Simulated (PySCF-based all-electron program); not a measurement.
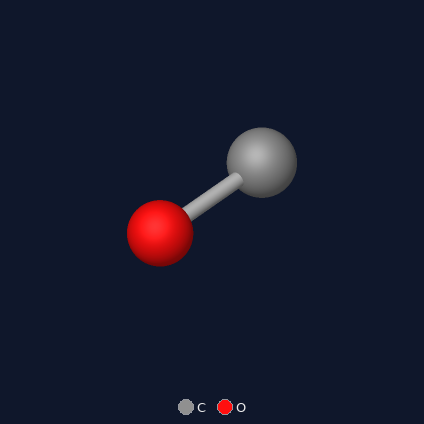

Simulated data, not a measurement (program: PySCF-based all-electron program).

A ball-and-stick model of a molecule.

Geometry: a fixed input geometry, not necessarily a minimum.

> What is the molecular formula?

CO, 2 atoms: 1 carbon and 1 oxygen.

> How many bonds of each kind are drawn?

1 C–O. Sticks follow a distance rule.
